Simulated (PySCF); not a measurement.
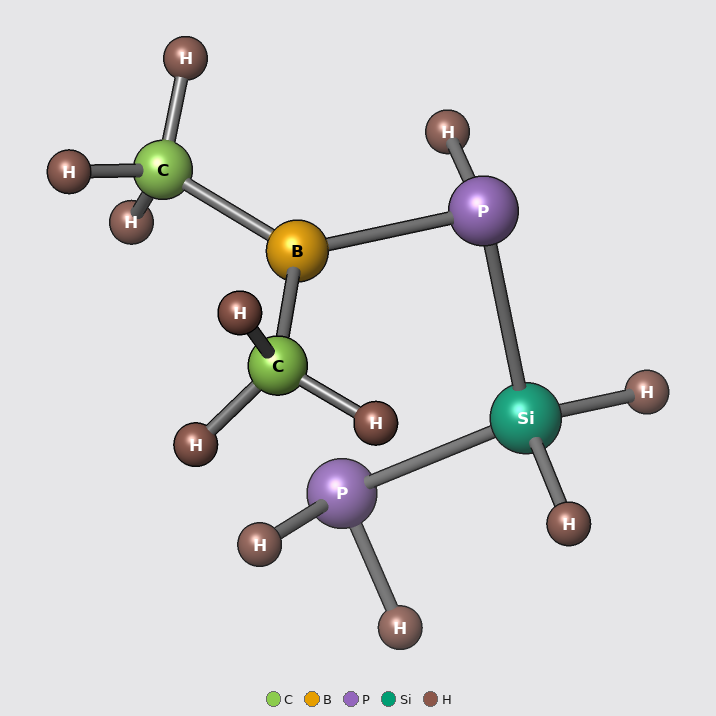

Computed geometry: GFN2-xTB optimisation. No frequency run is at hand to confirm it as a minimum. Properties computed with PBE0/pcSseg-1, gas phase (PySCF 2.14.0).

What does the calculation give?

The species is C2H11BP2Si (`CB(C)P[SiH2]P`).
- dipole moment: 1.20 D
- HOMO energy (Kohn–Sham orbital): −7.13 eV
- LUMO energy (Kohn–Sham orbital): −1.18 eV
- HOMO–LUMO gap: 5.95 eV

The geometry is semi-empirical. Around B, P, Si such bond lengths and angles can be off by a tenth of an ångström or more and by several degrees, and values that hang on the shape move with them.

Cost: the PBE0/pcSseg-1 NMR shielding run behind this (17 atoms in its input) took 24 s of wall time on one thread (processor not recorded).
